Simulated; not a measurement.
**Puckered GeSe monolayer in a perpendicular field**

What dipole does a perpendicular field induce in the puckered GeSe monolayer, and does the gap follow? A positive field points along +c.

Main program and level: unnamed code; plane-wave DFT, PBE-D3(BJ), built-in PAW.

## Step 1: The starting structure

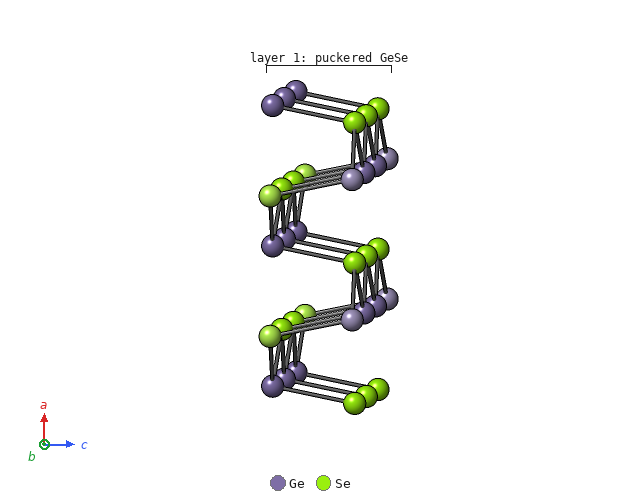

The starting structure, seen from the side, with the c axis across the page (germanium purple, selenium green). 2×2×1 cells are drawn. Some periodic images of atoms are drawn too.

The cell holds 4 atoms: 2 Ge and 2 Se. Cell: a = 4.260 Å, b = 3.980 Å, c = 36.196 Å, α = 90.0°, β = 90.0°, γ = 90.0°. Vacuum lies along c.

## Step 2: Relaxing the slab

The starting cell is a guess, so the in-plane lattice and the atoms are relaxed first, with the slab cut off from its images along the normal.

Input file input.yaml:

```yaml
crystal:
  lattice:
    - [4.26, 0.0, 0.0]
    - [0.0, 3.98, 0.0]
    - [0.0, 0.0, 36.1959999996]
  atoms:
    - { symbol: Ge, position: [0.06, 0.0, 0.4641396839] }
    - { symbol: Se, position: [0.44, 0.5, 0.4669024202] }
    - { symbol: Se, position: [0.94, 0.0, 0.5330975798] }
    - { symbol: Ge, position: [0.56, 0.5, 0.5358603161] }
  periodic: [true, true, false]
kpoints:
  mp_grid: { grid: [8, 8, 1] }
hamiltonian:
  xc: pbe
  dispersion: d3bj
scf:
  occupations: { method: fermi_dirac, width: 0.05 }
  convergence: { dr2_threshold: 1.0e-09 }
relax:
  f_tol: 0.004
  max_steps: 90
  cell: {}
output:
  write_potential: true
  write_density: true
  volumetric_format: npy
```

The run is started by

```
$ dft run input.yaml --threads 2 --pin off --max-ram 3072MiB --backend cpu --events-out ev --progress --plain --runs-dir out
```

Numbers of over 12 decimals in the logs are rounded to 6 here.

Log:

```text
Warning: relax.cell: scf.convergence.dr2_threshold = 1e-9 eV is looser than the 2.52112678915e-10 eV advised for a relaxation that steers and ends on the stress (1e-10 eV for each atom of the cell: 4, times the square of relax.cell.stress_2d_tol = 0.05 N/m over 12.6 Å (the atoms' height at the walk's start and 5 Å past either face), 3.970e-2 GPa, over a crystal's default 0.05). What an SCF threshold leaves in a stress goes as its square root, and in the free energy as the threshold itself, and one threshold admits the most on a small cell: [figures from the program's tests cut] Set scf.convergence.dr2_threshold to 2.52112678915e-10 eV or tighter. [rest of the remark cut]
Engine: dft, x86_64-unknown-linux-gnu
Pseudopotentials: kind: paw
Pseudopotential: Ge, paw, valence charge 14, recommended cutoff 420 eV (normal), Ge.paw
Pseudopotential: Se, paw, valence charge 16, recommended cutoff 420 eV (normal), Se.paw
Functional definition: PBE
  parameter kappa = 0.804
  parameter beta = 0.066725
  exchange = pbe_x(kappa = kappa, mu = beta*pi^2/3)
  correlation = pbe_c(beta = beta)
Crystal: 4 atoms, lattice volume = 613.696 Å³
Basis set: ecut = 420 eV, 12031 PW (Γ), exchange–correlation on 60×54×486 points (8 copies of the dense FFT grid, shifted against one another)
Bands: 36, of which v1, the nominal top of the filled ones, is band 30 counted from 1 (29 counted from 0)
Symmetry: 4 space group operations
Space group: Pmn21 (ITA 31), of the structure as read, at distance tolerance 8.5e-5 Å
k-points: 25 of 64 (time reversal used)
Non-local potential: Ge, projectors of the file, l = 0: 2, l = 1: 2, l = 2: 3, l = 3: 1
Non-local potential: Se, projectors of the file, l = 0: 2, l = 1: 2, l = 2: 3, l = 3: 1
PAW form: soft (Blöchl's): semilocal exchange-correlation on the pseudo side does not see the compensation charge
PAW one-centre angular grid: Ge, 590 points (default); XC on 64 Gauss nodes
PAW one-centre angular grid: Se, 590 points (default); XC on 64 Gauss nodes
Initial density: superposition of atomic densities (neutral atoms: chi_scale 0, normalization atom), corrected by the library's trained network
Initial wavefunctions: pseudopotential atomic-orbital guess
Functional: x = pbe(κ = 0.804, μ = 0.219515), c = pbe(β = 0.066725)
SCF iter   1: F=—  HF=-19529.791946 eV  |F-HF|=—  |Δ(HF+E_count)|=         —  Δρ=8.82e-4  dr2=1.17e-2  ethr=1.77e-3  ⟨swp⟩=9.8  Hψ=4303  notcnv=0
preconditioner: auto → Resta (q_TF=auto, 1.852 Å⁻¹)  ε∞=1.6  [insulator: Δε(μ)=1.334 eV  Ē_g=9.029 eV  σ=0.050 eV  W_gap=1.00  n_scr=68 (ndim 8)  ℏωp=6.7 eV  f_vac=0.813  D(μ)=0.00/eV (n_scr^D=0)  ε∞_Penn≈1.6  vacuum switching on, ρ_ref=5.9e-3 e/Å³]
SCF iter   2: F=—  HF=-19529.786607 eV  |F-HF|=—  |Δ(HF+E_count)|=   5.34e-3  Δρ=4.08e-4  dr2=1.48e-3  ethr=1.95e-5  ⟨swp⟩=3.1  Hψ=1945  notcnv=0  defer=27
SCF iter   3: F=—  HF=-19529.786894 eV  |F-HF|=—  |Δ(HF+E_count)|=   2.87e-4  Δρ=1.30e-4  dr2=2.33e-4  ethr=2.47e-6  ⟨swp⟩=2.9  Hψ=1575  notcnv=0  defer=27
SCF iter   4: F=—  HF=-19529.786961 eV  |F-HF|=—  |Δ(HF+E_count)|=   6.72e-5  Δρ=3.95e-5  dr2=1.89e-5  ethr=3.89e-7  ⟨swp⟩=2.5  Hψ=1214  notcnv=0  defer=27
SCF iter   5: F=—  HF=-19529.786990 eV  |F-HF|=—  |Δ(HF+E_count)|=   2.85e-5  Δρ=1.45e-5  dr2=1.12e-6  ethr=3.15e-8  ⟨swp⟩=3.5  Hψ=1614  notcnv=0  defer=27
SCF iter   6: F=—  HF=-19529.787074 eV  |F-HF|=—  |Δ(HF+E_count)|=   8.42e-5  Δρ=5.46e-6  dr2=1.63e-7  ethr=1.87e-9  ⟨swp⟩=2.9  Hψ=1545  notcnv=0  defer=27
SCF iter   7: F=—  HF=-19529.787074 eV  |F-HF|=—  |Δ(HF+E_count)|=   2.31e-7  Δρ=9.38e-7  dr2=4.05e-9  ethr=2.72e-10  ⟨swp⟩=3.1  Hψ=1669  notcnv=0  defer=27
SCF iter   8: F=-19529.787074 eV  HF=-19529.787074 eV  |F-HF|=4.79e-9  |Δ(HF+E_count)|=   1.51e-8  Δρ=2.61e-7  dr2=6.74e-10  ethr=1.67e-12  ⟨swp⟩=11.1  Hψ=6079  notcnv=0
SCF 1 converged in 8 iterations: F = -19529.787074 eV  dr2 = 6.74e-10
  greatest PAW one-centre occupation: 1.000 electrons in one spin orbital (limit 2), on the Se atom at site 2 (counted from 0), in its partial waves of l = 2
relax step   1: F+E_penalty+E_count = -19529.78707398 eV  Δ(F+E_penalty+E_count) = +0.000e0 eV  max|allowed force component| = 4.965e-1 eV/Å  Δτ_max = 0.0000 Å  P = +0.873 N/m  Ω = 613.696 Å³  fix = [c, alpha, beta]  reactions: c +0.000 N/m  (8 SCF iters, accepted)
Crystal: 4 atoms, lattice volume = 606.477 Å³
Basis set: ecut = 420 eV, 11899 PW (Γ), exchange–correlation on 60×54×486 points (8 copies of the dense FFT grid, shifted against one another)
Initial density: handed on by an earlier stage of this run
Initial wavefunctions: those handed on with the density
iter 1 solved again at ethr=4.02e-5 eV; its pass at ethr=3.10e-3 eV (dr2=2.41e-2 eV) is discarded
SCF iter   1: F=—  HF=-19529.860640 eV  |F-HF|=—  |Δ(HF+E_count)|=         —  Δρ=1.70e-3  dr2=2.36e-2  ethr=4.02e-5  ⟨swp⟩=2.2  Hψ=5342  notcnv=0
preconditioner: auto → Resta (q_TF=auto, 1.855 Å⁻¹)  ε∞=1.6  [insulator: Δε(μ)=1.222 eV  Ē_g=8.926 eV  σ=0.050 eV  W_gap=1.00  n_scr=68 (ndim 8)  ℏωp=6.7 eV  f_vac=0.814  D(μ)=0.00/eV (n_scr^D=0)  ε∞_Penn≈1.6  vacuum switching on, ρ_ref=5.8e-3 e/Å³]
SCF iter   2: F=—  HF=-19529.855489 eV  |F-HF|=—  |Δ(HF+E_count)|=   5.15e-3  Δρ=7.66e-4  dr2=2.95e-3  ethr=3.93e-5  ⟨swp⟩=2.0  Hψ=1219  notcnv=0
SCF iter   3: F=—  HF=-19529.855376 eV  |F-HF|=—  |Δ(HF+E_count)|=   1.13e-4  Δρ=2.89e-4  dr2=4.85e-4  ethr=4.91e-6  ⟨swp⟩=3.6  Hψ=1921  notcnv=0
SCF iter   4: F=—  HF=-19529.855394 eV  |F-HF|=—  |Δ(HF+E_count)|=   1.80e-5  Δρ=7.13e-5  dr2=2.28e-5  ethr=8.08e-7  ⟨swp⟩=3.3  Hψ=1703  notcnv=0
SCF iter   5: F=—  HF=-19529.855398 eV  |F-HF|=—  |Δ(HF+E_count)|=   3.96e-6  Δρ=1.54e-5  dr2=1.15e-6  ethr=3.81e-8  ⟨swp⟩=3.6  Hψ=1938  notcnv=0
SCF iter   6: F=—  HF=-19529.855481 eV  |F-HF|=—  |Δ(HF+E_count)|=   8.31e-5  Δρ=3.76e-6  dr2=5.69e-8  ethr=1.92e-9  ⟨swp⟩=2.8  Hψ=1763  notcnv=0
SCF iter   7: F=—  HF=-19529.855481 eV  |F-HF|=—  |Δ(HF+E_count)|=   1.14e-7  Δρ=1.06e-6  dr2=6.35e-9  ethr=9.49e-11  ⟨swp⟩=3.5  Hψ=1960  notcnv=0
SCF iter   8: F=-19529.855481 eV  HF=-19529.855481 eV  |F-HF|=2.45e-9  |Δ(HF+E_count)|=   2.16e-8  Δρ=3.01e-7  dr2=5.07e-10  ethr=1.67e-12  ⟨swp⟩=10.9  Hψ=5881  notcnv=0
SCF 2 converged in 8 iterations: F = -19529.855481 eV  dr2 = 5.07e-10
relax step   2: F+E_penalty+E_count = -19529.85548110 eV  Δ(F+E_penalty+E_count) = -6.841e-2 eV  max|allowed force component| = 1.646e-1 eV/Å  Δτ_max = 0.0829 Å  P = +0.196 N/m  Ω = 606.477 Å³  energy of the carried Pulay correction = +1.315e-4 eV  fix = [c, alpha, beta]  reactions: c +0.000 N/m  (8 SCF iters, accepted)
Crystal: 4 atoms, lattice volume = 608.574 Å³
[...]
SCF iter   2: F=—  HF=-19529.863316 eV  |F-HF|=—  |Δ(HF+E_count)|=   1.10e-3  Δρ=8.93e-4  dr2=2.70e-3  ethr=2.08e-5  ⟨swp⟩=2.0  Hψ=1132  notcnv=0
SCF iter   3: F=—  HF=-19529.863536 eV  |F-HF|=—  |Δ(HF+E_count)|=   2.20e-4  Δρ=2.50e-4  dr2=7.58e-4  ethr=4.51e-6  ⟨swp⟩=3.6  Hψ=1899  notcnv=0
SCF iter   4: F=—  HF=-19529.863354 eV  |F-HF|=—  |Δ(HF+E_count)|=   1.82e-4  Δρ=4.15e-5  dr2=7.37e-6  ethr=1.26e-6  ⟨swp⟩=3.6  Hψ=1814  notcnv=0
SCF iter   5: F=—  HF=-19529.863346 eV  |F-HF|=—  |Δ(HF+E_count)|=   7.84e-6  Δρ=1.14e-5  dr2=1.40e-6  ethr=1.23e-8  ⟨swp⟩=3.0  Hψ=1807  notcnv=0
SCF iter   6: F=—  HF=-19529.863428 eV  |F-HF|=—  |Δ(HF+E_count)|=   8.21e-5  Δρ=3.85e-6  dr2=1.01e-7  ethr=2.33e-9  ⟨swp⟩=2.6  Hψ=1224  notcnv=0
SCF iter   7: F=—  HF=-19529.863428 eV  |F-HF|=—  |Δ(HF+E_count)|=   9.42e-8  Δρ=1.02e-6  dr2=1.03e-8  ethr=1.68e-10  ⟨swp⟩=3.0  Hψ=1876  notcnv=0
SCF iter   8: F=-19529.863428 eV  HF=-19529.863428 eV  |F-HF|=1.98e-9  |Δ(HF+E_count)|=   1.78e-8  Δρ=2.83e-7  dr2=3.53e-10  ethr=1.67e-12  ⟨swp⟩=8.7  Hψ=6647  notcnv=0
SCF 3 converged in 8 iterations: F = -19529.863428 eV  dr2 = 3.53e-10
  greatest PAW one-centre occupation: 1.000 electrons in one spin orbital (limit 2), on the Se atom at site 1 (counted from 0), in its partial waves of l = 2
relax step   3: F+E_penalty+E_count = -19529.86342846 eV  Δ(F+E_penalty+E_count) = -7.947e-3 eV  max|allowed force component| = 8.307e-2 eV/Å  Δτ_max = 0.0864 Å  P = -0.012 N/m  Ω = 608.574 Å³  energy of the carried Pulay correction = +9.311e-5 eV  fix = [c, alpha, beta]  reactions: c +0.000 N/m  (8 SCF iters, accepted)
[...]
relax step   4: F+E_penalty+E_count = -19529.86631929 eV  Δ(F+E_penalty+E_count) = -2.891e-3 eV  max|allowed force component| = 1.615e-2 eV/Å  Δτ_max = 0.0341 Å  P = +0.072 N/m  Ω = 608.729 Å³  energy of the carried Pulay correction = +9.029e-5 eV  fix = [c, alpha, beta]  reactions: c +0.000 N/m  (7 SCF iters, accepted)
[...]
relax step   5: F+E_penalty+E_count = -19529.86656506 eV  Δ(F+E_penalty+E_count) = -2.458e-4 eV  max|allowed force component| = 9.755e-3 eV/Å  Δτ_max = 0.0080 Å  P = +0.173 N/m  Ω = 606.608 Å³  energy of the carried Pulay correction = +1.291e-4 eV  fix = [c, alpha, beta]  reactions: c +0.000 N/m  (7 SCF iters, accepted)
[...]
relax step   6: F+E_penalty+E_count = -19529.86705047 eV  Δ(F+E_penalty+E_count) = -4.854e-4 eV  max|allowed force component| = 3.576e-3 eV/Å  Δτ_max = 0.0037 Å  P = +0.056 N/m  Ω = 607.923 Å³  energy of the carried Pulay correction = +1.050e-4 eV  fix = [c, alpha, beta]  reactions: c +0.000 N/m  (6 SCF iters, accepted)
[...]
relax step   7: F+E_penalty+E_count = -19529.86717857 eV  Δ(F+E_penalty+E_count) = -1.281e-4 eV  max|allowed force component| = 3.434e-4 eV/Å  Δτ_max = 0.0024 Å  P = +0.002 N/m  Ω = 608.427 Å³  energy of the carried Pulay correction = +9.580e-5 eV  fix = [c, alpha, beta]  reactions: c +0.000 N/m  (6 SCF iters, accepted)
Initial wavefunctions: pseudopotential atomic-orbital guess (no wavefunctions were taken with the density)
iter 1 solved again at ethr=1.62e-7 eV; its pass at ethr=3.10e-3 eV (dr2=9.71e-5 eV) is discarded
SCF iter   1: F=—  HF=-19529.867022 eV  |F-HF|=—  |Δ(HF+E_count)|=         —  Δρ=2.10e-6  dr2=1.09e-8  ethr=1.62e-7  ⟨swp⟩=5.8  Hψ=7311  notcnv=0
eigensolver tolerance schedule: the retry pair's looser diagonalisation over-reported the residual by 8928.46 of it (diagonalisation noise at 0.87 of the residual, at the tolerance the schedule requests for it); recorded, not acted on — ethr = c·dr2/N_el stays at c = 1.0e-1
preconditioner: auto → Resta (q_TF=auto, 1.854 Å⁻¹)  ε∞=1.6  [insulator: Δε(μ)=1.186 eV  Ē_g=8.900 eV  σ=0.050 eV  W_gap=1.00  n_scr=68 (ndim 8)  ℏωp=6.7 eV  f_vac=0.815  D(μ)=0.00/eV (n_scr^D=0)  ε∞_Penn≈1.6  vacuum switching on, ρ_ref=5.7e-3 e/Å³]
SCF iter   2: F=—  HF=-19529.867087 eV  |F-HF|=—  |Δ(HF+E_count)|=   6.53e-5  Δρ=1.44e-6  dr2=7.02e-9  ethr=1.81e-11  ⟨swp⟩=5.0  Hψ=2942  notcnv=0
SCF iter   3: F=—  HF=-19529.867087 eV  |F-HF|=—  |Δ(HF+E_count)|=   2.81e-9  Δρ=6.25e-7  dr2=1.15e-9  ethr=1.17e-11  ⟨swp⟩=2.5  Hψ=1195  notcnv=0
SCF iter   4: F=-19529.867087 eV  HF=-19529.867087 eV  |F-HF|=1.53e-10  |Δ(HF+E_count)|=  6.40e-10  Δρ=1.02e-7  dr2=8.33e-11  ethr=1.67e-12  ⟨swp⟩=15.1  Hψ=6226  notcnv=0
SCF 8 converged in 4 iterations: F = -19529.867087 eV  dr2 = 8.33e-11
relax step   8: F+E_penalty+E_count = -19529.86708725 eV  Δ(F+E_penalty+E_count) = +9.132e-5 eV  max|allowed force component| = 3.601e-4 eV/Å  Δτ_max = 0.0000 Å  P = +0.001 N/m  Ω = 608.427 Å³  fix = [c, alpha, beta]  reactions: c +0.000 N/m  stress off target by 1.14e-2 N/m on what of the cell is left free  SCF on the basis re-selected at this cell (its energy is not comparable with the rows above)  (4 SCF iters)
basis re-selected at this cell: Δ(F+E_penalty+E_count) = +9.132e-5 eV, ΔP = -0.000 N/m vs the last step (what re-selecting the basis moved, of the pressure what is left beyond the Pulay correction that the steps carried, after the strain that the cell walked since its last selection, with what the two solves' SCF thresholds leave and, on support functions, any second-order correction that the steps lacked; it is no m [...]
SCF converged after 4 iterations
Free energy (F): -19529.867087 eV
Harris-Foulkes:  -19529.867087 eV  (|F-HF|=1.53e-10)
Internal energy: -19529.867086 eV  (E = F + TS)
E sigma→0 (E₀):  -19529.867087 eV
Entropy (-TS):   -0.000001 eV (-0.000 meV/atom)
Fermi energy:    -3.921935 eV
--- Per-component energies (eV) ---
  E_band       = -1825.171694
  E_kinetic    = 454.187703
  E_local      = -155054.179784  (includes V_loc(G=0)·N_el)
  E_nonlocal   = -363.438527
  E_hartree    = 76815.122476
  E_xc         = -358.168739
  E_vxc        = -323.086395  (∫ρ·V_xc dr)
  E_paw        = -7851.955106  (= ΣΔE_a)
  E_vpaw       = -168.897615  (= ΣTr[D̂ρ^β])
  E_aug_tail   = -0.000618  (compensation charges beyond the density's cutoff)
  E_ewald      = 66829.507042
  E_disp       = -0.941535  (pairwise vdW)
  E_smearing   = -0.000001  (= −TS)
  E_closure    = -0.000000  (closes the sum)
  Σ components = -19529.867087   (vs F -19529.867087, Δ=0.00e0)
--- Forces (eV/Å), atoms counted from 1 ---
  atom   1  Ge     0.00024192    -0.00000000    -0.00010232
  atom   2  Se    -0.00024140     0.00000000    -0.00036011
  atom   3  Se    -0.00024140     0.00000000     0.00036011
  atom   4  Ge     0.00024192    -0.00000000     0.00010232
  max |Σ_I F_I| component: 1.03e-6 eV/Å
--- 2D stress c σ (N/m, compression-positive) ---
       -0.008571      -0.000000      -0.000000
       -0.000000       0.011420       0.000000
       -0.000000       0.000000       0.000000
  P = ½ c Tr σ = 0.0014 N/m
--- Band table (eV; the first three rows and the last of 25) ---
  k-point 0: bands = [... 26 lower, -7.7691, -6.3965, -6.3672, -5.2659, -2.9399, -1.7013, -1.0152, -0.4375, ... 2 higher]
  k-point 1: bands = [... 26 lower, -7.6430, -6.5137, -5.9807, -5.3130, -2.9173, -1.3448, -1.2710, -0.9481, ... 2 higher]
  k-point 2: bands = [... 26 lower, -7.3134, -6.4244, -5.5082, -5.4487, -2.7685, -2.4574, -1.9036, -1.1741, ... 2 higher]
  k-point 24: bands = [... 26 lower, -8.2511, -8.2511, -6.3668, -6.3668, -1.3297, -1.3297, 0.5774, 0.5774, ... 2 higher]
  the weakly bound empty levels are not read free of the cell's end (no_gap_told)
--- Relaxed structure (7 steps of the walk, 7 accepted, 1 SCFs on fresh bases) ---
  F+E_penalty+E_count = -19529.86708725 eV   max|allowed force component| = 3.601e-4 eV/Å   (the final SCF, on the basis selected at the relaxed cell)
  cell:  # Å, volume = 608.4274 Å³
    - [4.247048, 0, 0]
    - [0, 3.957865, 0]
    - [0, 0, 36.1959999996]
  atoms:
    - { symbol: Ge, position: [0.041662, 1.1812858073555866e-18, 0.466480] }
    - { symbol: Se, position: [0.458338, 0.500000, 0.464198] }
    - { symbol: Se, position: [0.958338, 1.3653253289501001e-18, 0.535802] }
    - { symbol: Ge, position: [0.541662, 0.500000, 0.533520] }
```

Run time: 1.9 min. Hardware: 2 threads of AMD EPYC 7R13 (Zen 3), shared host; peak memory 0.98 GiB.

Relaxation path:

| step | energy less that of the first step (eV) | largest force component (eV/Å) | volume (Å³) |
| --- | --- | --- | --- |
| 1 | 0.0000 | 0.4965 | 613.70 |
| 2 | -0.0684 | 0.1646 | 606.48 |
| 3 | -0.0764 | 0.0831 | 608.57 |
| 4 | -0.0792 | 0.0161 | 608.73 |
| 5 | -0.0795 | 0.0098 | 606.61 |
| 6 | -0.0800 | 0.0036 | 607.92 |
| 7 | -0.0801 | 0.0003 | 608.43 |
| 8* | -0.0800 | 0.0004 | 608.43 |

Relaxation steps marked * repeat the geometry before them on a plane-wave basis chosen anew for their cell, so energy and pressure can jump there.

The run keeps the 4 symmetry operations that it works with, so distortions that break them were not tested.

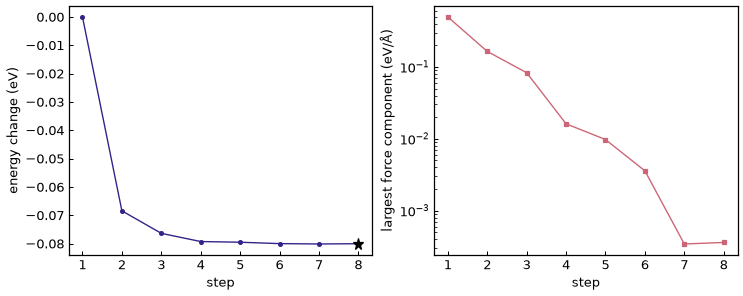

Energy and largest force along the relaxation. Stars mark steps on a basis chosen anew.

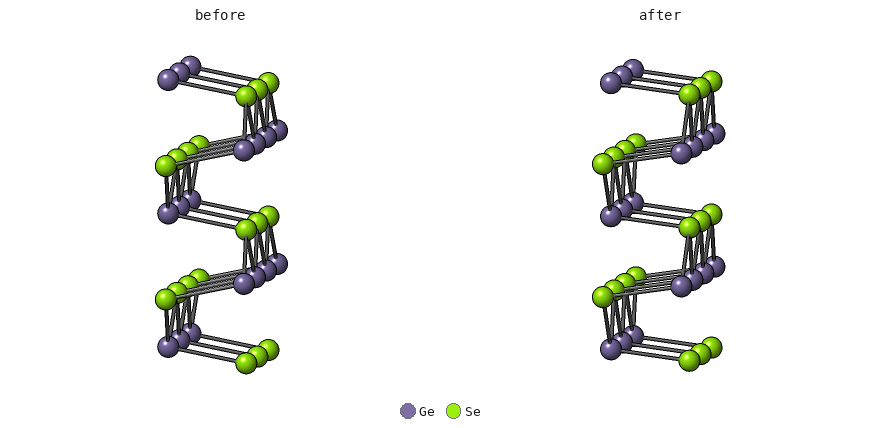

The structure before and after the relaxation, drawn at the same scale.

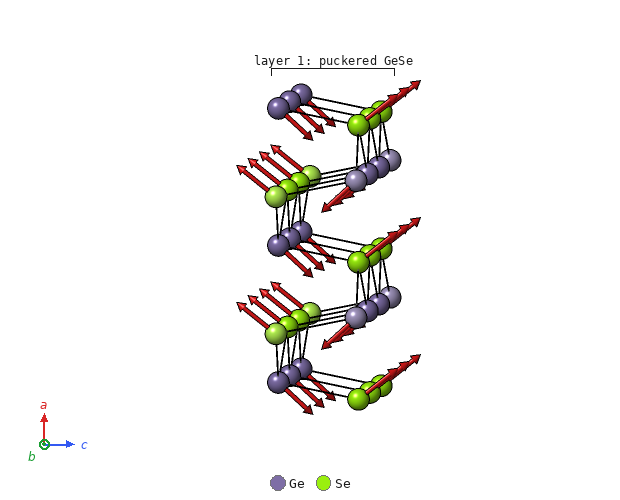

Displacements in the relaxation, exaggerated, measured against the changing cell; the longest in the cell stands for 0.13 Å. 2×2×1 cells are drawn. Some periodic images of atoms are drawn too.

| cell as run | before | after | change |
| --- | --- | --- | --- |
| a (Å) | 4.260 | 4.247 | -0.3 % |
| b (Å) | 3.980 | 3.958 | -0.6 % |

The atoms that moved most (Å, along periodic axes as changes of fractional coordinates times the final cell, across vacuum about the mean position):

| atom | dx | dy | dz | length |
| --- | --- | --- | --- | --- |
| Se3 | 0.078 | 0.000 | 0.098 | 0.125 |
| Se2 | 0.078 | 0.000 | -0.098 | 0.125 |
| Ge4 | -0.078 | 0.000 | -0.085 | 0.115 |
| Ge1 | -0.078 | 0.000 | 0.085 | 0.115 |

Final coordinates:

```cif
data_structure
_symmetry_space_group_name_H-M 'P 1'
_symmetry_Int_Tables_number 1
_cell_length_a 4.2470
_cell_length_b 3.9579
_cell_length_c 36.1960
_cell_angle_alpha 90.000
_cell_angle_beta 90.000
_cell_angle_gamma 90.000
_cell_volume 608.43
loop_
_atom_site_label
_atom_site_type_symbol
_atom_site_fract_x
_atom_site_fract_y
_atom_site_fract_z
_atom_site_occupancy
Ge1 Ge 0.04166 0.00000 0.46648 1
Se2 Se 0.45834 0.50000 0.46420 1
Se3 Se 0.95834 0.00000 0.53580 1
Ge4 Ge 0.54166 0.50000 0.53352 1
```

The lattice constant a goes from 4.260 to 4.247 Å.

[end of part 1 of 2]

[Logs are printed without paths, hosts, clocks, repeated set-up lines and the standing remarks that a program may print on its own settings, such as how far it seeks lower states.]

[Hosts, paths, dates, database ids (printed as entryN), source tags and the programs' standing remarks are cut or masked in the printed files.]

[Maps of the electrostatic potential energy from the program leave out the sawtooth potential of an applied field or a dipole correction, so their vacuum need not be flat; planar profiles and work functions include it.]
